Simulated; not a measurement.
## Run report: Ga2AsN, Wannier-function calculation

The run: Wannier-function calculation of Ga2AsN (R3m, 4 atoms in the cell). Method and program: maximally localised Wannier functions of PBE bands, plane waves, PAW, no spin polarisation.

The structure was built on a prototype by a generator; it need not be a known phase. The geometry comes from this level: r2SCAN. It belongs to a series of runs on one base structure; here: anion s p.

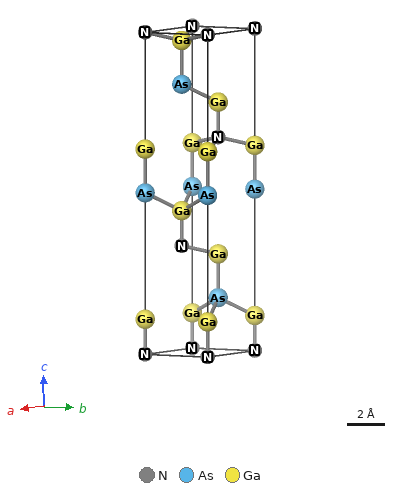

**Figure 1.** The structure (ball-and-stick view of the cell 3 times as large as that of the calculation, set on its symmetry axes, seen at an oblique angle). An atom can appear more than once, as a periodic image.

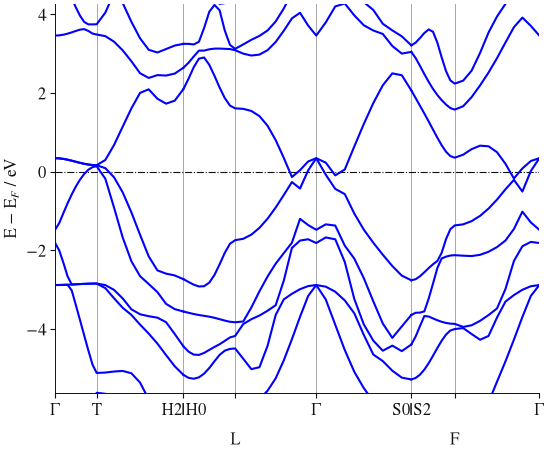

**Figure 2.** Band structure along Γ–T–H2|H0–L–Γ–S0|S2–F–Γ, with energies from the Fermi level. Bands cross the Fermi level: a metal at this level of theory.

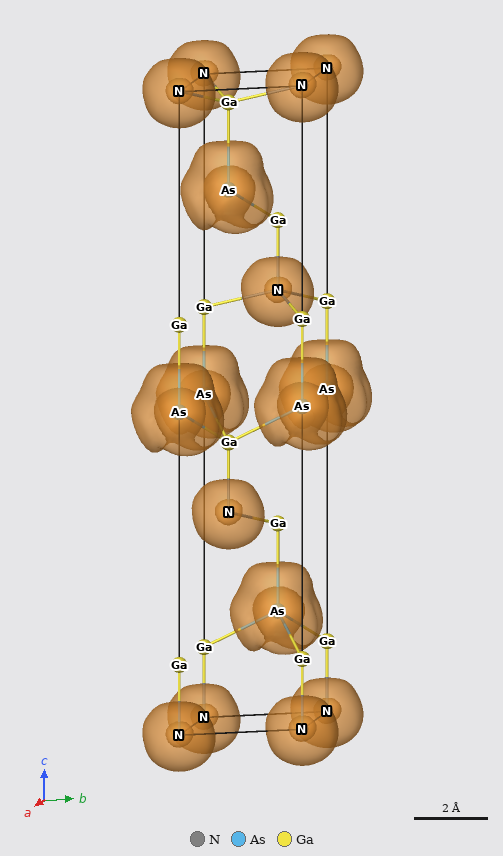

**Figure 3.** Isosurface of the electron localisation function at 0.6 (orange), seen slightly off an axis. Only the valence region is drawn (cores and ρ < 0.01 e/Å³ removed). Sticks mark near contacts. The outline is the cell set on symmetry axes. Profiles from the grid: Ga–N (1.95 Å): the ELF is about 0.50 at the midpoint. Ga–As (2.33 Å): the ELF peaks at about 0.75 between the atoms, which marks a shared electron pair. Core electrons are frozen (PAW), so the fields are smoothed inside the atomic spheres.

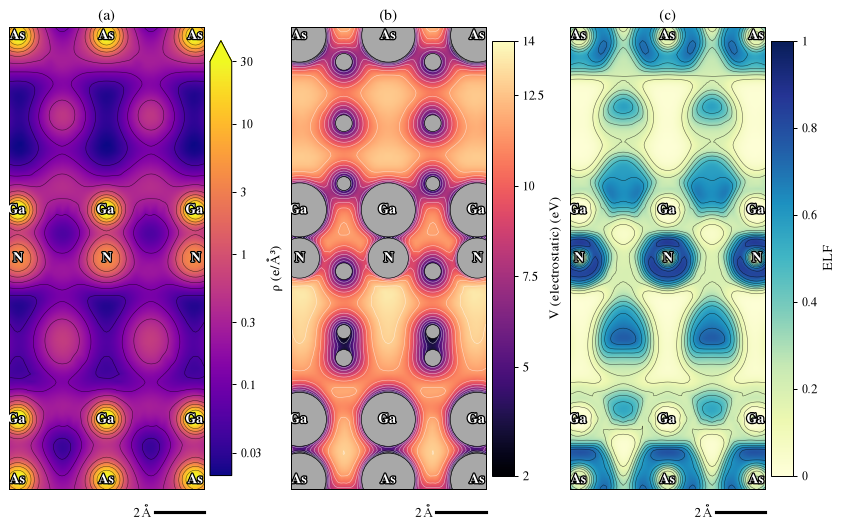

**Figure 4.** (a) valence electron density; (b) electrostatic potential energy of an electron; (c) electron localisation function on the (100) plane of the conventional cell. Grey discs, where drawn, cover atomic cores. The section cuts through N, As and Ga sites. Ga–N (1.95 Å): the density is about 0.76 e/Å³ at the midpoint; the ELF is about 0.50 at the midpoint. Away from the nuclei the density in this plane falls to 0.02 e/Å³ at its lowest. Outside the cores the potential energy rises away from the atoms and is highest about 1.5 Å from the nearest atoms; outside the discs it spans about 11 eV, and its zero is arbitrary.

These pictures come from the run below.

The input
```yaml
crystal:
  lattice:
    - [1.7964273745, 1.0371678282, 5.9832816445]
    - [-1.7964273745, 1.0371678282, 5.9832816445]
    - [0.0, -2.0743356565, 5.9832816445]
  atoms:
    - { symbol: "N", position: [0.0008591724, 0.0008591724, 0.0008591724] }
    - { symbol: As, position: [0.5019512133, 0.5019512133, 0.5019512133] }
    - { symbol: Ga, position: [0.6378321106, 0.6378321106, 0.6378321106] }
    - { symbol: Ga, position: [0.1093575037, 0.1093575037, 0.1093575037] }
kpoints:
  mp_grid: { grid: [6, 6, 6] }
  band_path:
    path:
      - [[0.0, 0.0, 0.0], [-0.5, -0.5, -0.5], [-0.5, -0.1866988332083, -0.8133011667917]]
      - [[-0.1866988332083, 0.1866988332083, -0.5], [-2.57144769829e-16, -1.511262804469e-16, -0.5], [0.0, 0.0, 0.0], [-2.749170866922e-16, 0.3433494166041, -0.3433494166041]]
      - [[-0.3433494166041, -1.688465556259e-16, -0.6566505833959], [-0.5, -8.910636198695e-17, -0.5], [0.0, 0.0, 0.0]]
    npoints: 10
hamiltonian:
  xc: pbe
scf:
  occupations: { method: fermi_dirac, width: 0.02 }
  n_extra_bands: 6
output:
  forces: false
  stress: false
  eigenvalues: true
  wannier:
    kmesh: [8, 8, 8]
    projections:
      - { species: "N", l: s, shell: 2 }
      - { species: "N", l: p, shell: 2 }
      - { species: As, l: s, shell: 4 }
      - { species: As, l: p, shell: 4 }
    minimise: true
    write_hr: true
    conv_tol: 1.0e-08
    max_iter: 3000
  write_density: true
  write_potential: true
  elf: true
  volumetric_format: npy
```

File wannier.win
```
! dft wannier90 interface
! projections by site (counted from 0) and shell: 0 2S, 0 2P, 1 4S, 1 4P
! states of the run's bands (counted from 1): 17-17, combinations of 6-24
! their least projectability: 0.3210
num_bands = 8
num_wann  = 8
num_iter  = 2000
conv_tol = 1e-8
conv_window = 5
guiding_centres = true
write_hr = true

begin unit_cell_cart
Ang
       1.7964273744880022       1.0371678282235934        5.983281644502889
      -1.7964273744880022       1.0371678282235934        5.983281644502889
                      0.0      -2.0743356564971878        5.983281644494221
end unit_cell_cart

begin atoms_frac
N               0.0008591724             0.0008591724             0.0008591724
As              0.5019512133             0.5019512133             0.5019512133
Ga              0.6378321106             0.6378321106             0.6378321106
Ga              0.1093575037             0.1093575037             0.1093575037
end atoms_frac

mp_grid = 8 8 8
```

Run as:
```bash
dft run input.yaml --threads 4 --pin off --max-ram 3686MiB --backend cpu --events-out ev --progress --plain --runs-dir out
```

The program's output
```
basis.fft_grid_basis auto: the FFT boxes are laid along the combinations [[1, -1, 0], [0, 1, 0], [0, -1, 1]] of the cell's own vectors, 3.593, 6.333 and 3.593 Å long. The dense box has 25×45×25 points. Along the cell's own vectors, as sized, it would have 45×45×45, 3.24 times as many. Of the 6 symmetry operations that the crystal satisfies within crystal.symmetry.tolerance (time reversal apart; of a slab, those that keep its plane) the dense box along the cell's own vectors carries 6, and the one as laid loses 4 of those. basis.fft_grid_basis: typed keeps the cell's own vectors: state it where this run's energies or levels are differenced outside the engine with another run's, or held beside a run that keeps those vectors. Those combinations have planes normal to reciprocal vector 3, as the cell's own vectors have. Each planar average written beside output.write_density, output.write_potential has a row for each plane of the box: 25. The volumetric files lie along those combinations, not along the cell's own vectors: a cube or XSF file states them, and fields.json those of NumPy files.
scf.n_extra_bands = 6 over 23 filled bands (N_el = 46.0): the run solves 29 bands
Engine: dft, aarch64-unknown-linux-gnu
Pseudopotentials: kind: paw
Pseudopotential: N, paw, valence charge 5, recommended cutoff 420 eV (normal), N.paw
Pseudopotential: As, paw, valence charge 15, recommended cutoff 420 eV (normal), As.paw
Pseudopotential: Ga, paw, valence charge 13, recommended cutoff 420 eV (normal), Ga.paw
Functional definition: PBE
  parameter kappa = 0.804
  parameter beta = 0.06672455060314922
  exchange = pbe_x(kappa = kappa, mu = beta*pi^2/3)
  correlation = pbe_c(beta = beta)
Crystal: 4 atoms, lattice volume = 66.888 Å³
Basis set: ecut = 420 eV, 1285 PW (Γ), FFT grids on a1−a2, a2, −a2+a3
Bands: 29, of which v1, the nominal top of the filled ones, is band 23 counted from 1 (22 counted from 0)
Symmetry: 6 space group operations
Space group: R3m (ITA 160), of the structure as read, at distance tolerance 4.1e-5 Å
k-points: 32 of 216 (time reversal used)
Non-local potential: N, projectors of the file, l = 0: 2, l = 1: 2, l = 2: 1
Non-local potential: As, projectors of the file, l = 0: 2, l = 1: 2, l = 2: 3, l = 3: 1
Non-local potential: Ga, projectors of the file, l = 0: 2, l = 1: 2, l = 2: 3, l = 3: 1
PAW form: soft (Blöchl's): semilocal exchange-correlation on the pseudo side does not see the compensation charge
PAW one-centre angular grid: N, 110 points (default); XC on 64 Gauss nodes
PAW one-centre angular grid: As, 590 points (default); XC on 64 Gauss nodes
PAW one-centre angular grid: Ga, 590 points (default); XC on 64 Gauss nodes
Initial density: superposition of atomic densities (neutral atoms: chi_scale 0, normalization atom), corrected by the library's trained network
Initial wavefunctions: pseudopotential atomic-orbital guess
Functional: x = pbe(κ = 0.804, μ = 0.2195149727645171), c = pbe(β = 0.06672455060314922)
SCF iter   1: F=—  HF=-12806.316098 eV  |F-HF|=—  |Δ(HF+E_count)|=         —  Δρ=2.82e-3  dr2=5.17e-3  ethr=1.77e-3  ⟨swp⟩=6.0  Hψ=4020  notcnv=0
preconditioner: auto → LDOS  [insulator: Δε(μ)=0.091 eV  Ē_g=15.621 eV  σ=0.020 eV  W_gap=0.75  n_scr=22 (ndim 8)  ℏωp=27.2 eV  f_vac=0.030  D(μ)=0.57/eV (n_scr^D=2)  ε∞_Penn≈4.0  β→1.0]
SCF iter   2: F=—  HF=-12806.315999 eV  |F-HF|=—  |Δ(HF+E_count)|=   9.88e-5  Δρ=1.25e-3  dr2=1.19e-3  ethr=1.12e-5  ⟨swp⟩=2.0  Hψ=1846  notcnv=0  defer=47
SCF iter   3: F=—  HF=-12806.315704 eV  |F-HF|=—  |Δ(HF+E_count)|=   2.95e-4  Δρ=4.38e-4  dr2=1.93e-4  ethr=2.59e-6  ⟨swp⟩=2.0  Hψ=1602  notcnv=0  defer=47
SCF iter   4: F=—  HF=-12806.315618 eV  |F-HF|=—  |Δ(HF+E_count)|=   8.57e-5  Δρ=8.26e-5  dr2=6.08e-6  ethr=4.20e-7  ⟨swp⟩=2.0  Hψ=1454  notcnv=0  defer=47
SCF iter   5: F=—  HF=-12806.315619 eV  |F-HF|=—  |Δ(HF+E_count)|=   3.23e-7  Δρ=2.29e-5  dr2=2.83e-7  ethr=1.32e-8  ⟨swp⟩=2.8  Hψ=1541  notcnv=0  defer=47
SCF iter   6: F=-12806.315619 eV  HF=-12806.315619 eV  |F-HF|=1.04e-8  |Δ(HF+E_count)|=   2.68e-7  Δρ=8.58e-6  dr2=6.59e-8  ethr=2.17e-10  ⟨swp⟩=6.2  Hψ=3485  notcnv=0
SCF 1 converged in 6 iterations: F = -12806.315619 eV  dr2 = 6.59e-8
  greatest PAW one-centre occupation: 0.999 electrons in one spin orbital (limit 2), on the As atom at site 1 (counted from 0), in its partial waves of l = 2
NSCF: frozen V_eff on 73 k-points
NSCF: frozen V_eff on 67 k-points
the Wannier pass solved 67 of the 512 points of its mesh, and has the states at the others by symmetry: states obtained by the crystal's operations at points that were solved too leave a residual of 2.64e-13 eV (read by the count's bands and the next), within 5.56e-6 eV
NSCF: frozen V_eff on 67 k-points
the Wannier pass solved 67 of the 512 points of its mesh, and has the states at the others by symmetry: states obtained by the crystal's operations at points that were solved too leave a residual of 2.05e-13 eV (read by the count's bands and the next), within 5.56e-6 eV
SCF converged after 6 iterations
Free energy (F): -12806.315619 eV
Harris-Foulkes:  -12806.315619 eV  (|F-HF|=1.04e-8)
Internal energy: -12806.314831 eV  (E = F + TS)
E sigma→0 (E₀):  -12806.315225 eV
Entropy (-TS):   -0.000788 eV (-0.197 meV/atom)
Fermi energy:    9.848136 eV
--- Per-component energies (eV) ---
  E_band       = -311.266715
  E_kinetic    = 463.756578
  E_local      = -5849.255466  (includes V_loc(G=0)·N_el)
  E_nonlocal   = 227.577192
  E_hartree    = 2866.110880
  E_xc         = -277.103353
  E_vxc        = -271.305213  (∫ρ·V_xc dr)
  E_paw        = -5942.797212  (= ΣΔE_a)
  E_vpaw       = -614.259961  (= ΣTr[D̂ρ^β])
  E_aug_tail   = -0.000119  (compensation charges beyond the density's cutoff)
  E_ewald      = -4294.603332
  E_smearing   = -0.000788  (= −TS)
  E_closure    = 0.000000  (closes the sum)
  Σ components = -12806.315619   (vs F -12806.315619, Δ=0.00e0)
--- Band table (eV; the first three rows and the last of 32) ---
  k-point 0: bands = ["-25.5315", "-25.5255", "-25.5255", "-25.5008", "-25.5008", "-6.5119", "-5.7194", "-5.7194", "-5.6854", "-5.6510", "-5.6510", "-5.2809", "-5.2809", "-5.1447", "-5.1447", "-5.0007", "-2.7859", "1.9994", "6.9690", "6.9690", "8.0373", "8.3732", "10.1926", "10.1926", "13.3100", "14.9595", "14.9595", "14.9817", "15.7307"]
  k-point 1: bands = ["-25.5308", "-25.5259", "-25.5254", "-25.5009", "-25.4996", "-6.4812", "-5.7693", "-5.7074", "-5.6587", "-5.6442", "-5.5605", "-5.3303", "-5.2652", "-5.1631", "-5.1467", "-4.8017", "-2.5109", "2.2949", "5.4069", "6.7006", "7.6701", "7.9327", "9.4780", "9.8744", "13.6462", "14.2667", "14.9725", "15.6585", "16.3453"]
  k-point 2: bands = ["-25.5296", "-25.5266", "-25.5252", "-25.5009", "-25.4971", "-6.4511", "-5.7709", "-5.6943", "-5.6731", "-5.6189", "-5.4409", "-5.3915", "-5.2367", "-5.1883", "-5.1476", "-4.2914", "-1.8054", "2.6636", "4.1450", "5.0169", "6.2312", "6.9402", "8.4940", "11.1945", "12.8541", "13.3403", "14.6285", "16.2771", "17.0894"]
  k-point 31: bands = ["-25.5315", "-25.5255", "-25.5255", "-25.5008", "-25.5008", "-6.4947", "-5.7175", "-5.7175", "-5.6496", "-5.6496", "-5.6433", "-5.2836", "-5.2836", "-5.1458", "-5.1458", "-4.7999", "-3.4412", "4.2298", "4.7332", "7.0063", "7.0063", "9.9891", "10.0149", "10.0149", "13.3367", "13.5976", "15.2367", "15.2367", "16.3262"]
Wannier search: line search 1 of at most 3000: gauge-dependent spread (as the search counts it) 3.4019562 Å², largest recent change 1.0e0 Å² and fall left 1.1e-2 Å² against conv_tol 1.0e-8 Å², 0 stops escaped
```

File rho_z.tsv
```
# z_ang	rho[e/angstrom^3]
# format = dft-planar-average/11
# lattice	1.796427374	1.037167828	5.983281645
# lattice	-1.796427374	1.037167828	5.983281645
# lattice	0.000000000	-2.074335656	5.983281644
# sites	4
# site	7	0.000000000	-0.000000000	0.015422011
# site	33	0.000000000	-0.000000000	9.009946443
# site	31	0.000000000	-0.000000000	11.448987479
# site	31	0.000000000	-0.000000000	1.962950234
0.000000	5.964285e-1
0.253306	8.007398e-1
0.506612	9.878840e-1
0.759919	1.010680e0
1.013225	8.336909e-1
1.266531	5.875556e-1
1.519837	4.092018e-1
1.773144	3.338047e-1
2.026450	3.439233e-1
2.279756	4.303366e-1
2.533062	5.895046e-1
2.786368	7.899048e-1
3.039675	9.705610e-1
3.292981	1.092660e0
3.546287	1.172111e0
3.799593	1.212714e0
4.052900	1.144322e0
4.306206	9.262718e-1
4.559512	6.510105e-1
4.812818	4.453868e-1
5.066125	3.470342e-1
5.319431	3.250797e-1
5.572737	3.440406e-1
5.826043	3.868745e-1
6.079349	4.611511e-1
```

File wannier.spreads.toml
```
omega_i_ang2 = 16.275896840025894
omega_d_ang2 = 0.014565787194503294
omega_od_ang2 = 0.7718049916492656
omega_total_ang2 = 17.06226761886966
least_projectability = 0.32104548063023464
b_vectors_match_mmn = true
n_iter = 29
converged = true
rejected_fitted_steps = 2

[[wannier]]
r = [0.24887553969791107, 0.1436883598405087, -0.034935278849240956]
spread = 2.0177253741390917

[[wannier]]
r = [-0.0000000000010159492058745277, -0.28737671968081246, -0.03493527885026343]
spread = 2.0177253741540873

[[wannier]]
r = [-0.2488755397040114, 0.14368835984356856, -0.03493527884431954]
spread = 2.017725374172453

[[wannier]]
r = [0.0000000000026534941492621902, -0.0000000000008039657453889066, 0.33823361951716446]
spread = 2.071212962688414

[[wannier]]
r = [0.0000000000017638888180762315, -0.00000000002851993989453867, 9.860759119418077]
spread = 2.232155076444343

[[wannier]]
r = [0.0000000000007466443253641302, -0.8047729724784949, 8.614234633053153]
spread = 2.2352411524194764

[[wannier]]
r = [0.6969538384242139, 0.4023864862088388, 8.614234633052629]
spread = 2.235241152424152

[[wannier]]
r = [-0.6969538384302298, 0.4023864861973291, 8.614234633057414]
spread = 2.235241152429964

[[curvature_check]]
after_line_search = 13
omega_tilde_before_ang2 = 1.676700775339306
krylov_steps = 22
lowest_ritz_value_ang2 = -0.45845168609204684
residual_ang2 = 1.6037212040937125e-16
settled = true
first_negative_step = 3
curvature_along_ang2 = -0.8035012690301868
angle_rad = 1.5707963267948966
omega_tilde_after_ang2 = 1.0224690652234383
outcome = "escaped"

[[curvature_check]]
after_line_search = 29
omega_tilde_before_ang2 = 0.7863707788437689
krylov_steps = 18
lowest_ritz_value_ang2 = 2.4911525226827105
residual_ang2 = 2.3308563243513188e-8
settled = true
outcome = "no-negative-curvature"
```

Results in brief

```csv
quantity,value
outcome,converged
space group (tolerance 0.01 Å),R3m (160)
electrons treated,46
free energy,−12806.3156 eV
total spread of the Wannier functions,17.062 Å²
Fermi energy,9.848 eV
band gap,none (metallic)
hardware,"4 threads of Arm Neoverse V1, 24 GiB of memory available, shared host"
wall time,13 s (CPU time 49 s)
peak memory,0.75 GiB
```
